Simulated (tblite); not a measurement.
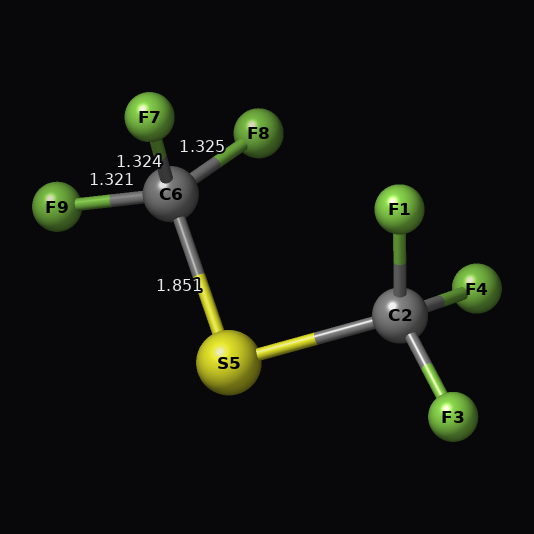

Bond lengths are marked in Å; every bond is drawn as one stick. The computed structure is the end point of a GFN2-xTB optimisation. A GFN2-xTB frequency run at this geometry shows a minimum.

Question: Which of the marked bonds are single, double, triple or aromatic?

Answer: S5–C6 single; C6–F7 single; C6–F8 single; C6–F9 single.

Question: Give the structure as SMILES.

Answer: FC(F)(F)SC(F)(F)F

Run time: the GFN2-xTB harmonic vibrations run behind this (9 atoms in its input) took 0.24 s (wall time) on one thread of Arm Neoverse V1, with a peak memory of 0.18 GiB. The host was shared with other jobs.
